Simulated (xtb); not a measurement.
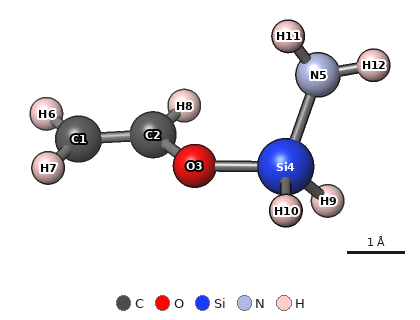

Fig. 1: The input geometry (ball-and-stick view, seen at a tilt; atoms are numbered from 1 in the order of the input). Bond lengths as drawn: C–C 1.32 Å, C–H 1.07 to 1.08 Å, C–O 1.35 Å, H–N 1.01 Å, H–Si 1.46 Å, N–Si 1.72 Å and O–Si 1.63 Å.

## Optimise+md calculation, with input and output: C2H7NOSi (charge −1)

System: C2H7NOSi, charge −1, multiplicity 2.
Method: GFN2-xTB, GBSA solvent waterr (xtb 6.7.1).

The geometry was optimised with GFN2-xTB.

### Input (input.xyz)
```
12

C     -2.364930    -0.191880     0.865300
C     -1.214270    -0.405020     0.250300
O     -0.039610     0.008730     0.758380
Si     1.479090    -0.107460     0.183070
N      1.538620     0.610830    -1.383920
H     -3.290340    -0.532850     0.441130
H     -2.405220     0.327600     1.806490
H     -1.163240    -0.924330    -0.699780
H      1.896120    -1.490050    -0.045820
H      2.163730     0.560060     1.284430
H      1.073220     1.493860    -1.527480
H      2.403820     0.595310    -1.897990
```

### File .CHRG
```
-1
```

### File .UHF
```
1
```

### File xtb.inp
```
$md
   temp=298.15
   time=0.2
   step=2
   dump=10
   hmass=4
   shake=1
   sccacc=5
$opt
   maxcycle=30
$end
```

Launch command:
```bash
xtb input.xyz --gfn 2 --omd --iterations 60 -I xtb.inp --gbsa waterr > run.log 2> xtb.err
```

### What the program printed
```
* xtb version 6.7.1
   ID    Z sym.   atoms
    1    6 C      1, 2
    2    8 O      3
    3   14 Si     4
    4    7 N      5
    5    1 H      6-12

           -------------------------------------------------
          |                Calculation Setup                |
           -------------------------------------------------

          program call               : xtb input.xyz --gfn 2 --omd --iterations 60 -I xtb.inp --gbsa waterr
          coordinate file            : input.xyz
          omp threads                :                     1

########################################################################
[ERROR] Program stopped due to fatal error
-2- Could not setup defaults
-1- solv_model_loadInternalParam: solvent: 'waterr' is not parametrized
########################################################################
```

### Standard error
```
ERROR STOP
Error termination. Backtrace:
abnormal termination of xtb
```

### Outcome

```json
{"quantity": "outcome", "value": "refused by the program"}
{"quantity": "hardware", "value": "1 thread of AMD EPYC (Zen 3), 176 GiB of memory available, shared host"}
```

### Diagnosis

Some settings of this run were drawn to be unusual or wrong (max_iter set to 60; method set to gfn2-xtb (from gfn0-xtb); opt_cycles set to 30; sm set to GBSA; solvent set to waterr). The program refused the input.

Time and hardware: the xtb run behind this (12 atoms in its input) lasted 0.14 s of wall time on one thread of AMD EPYC 7R43 (Zen 3). The machine was shared with other jobs, which can slow a run.
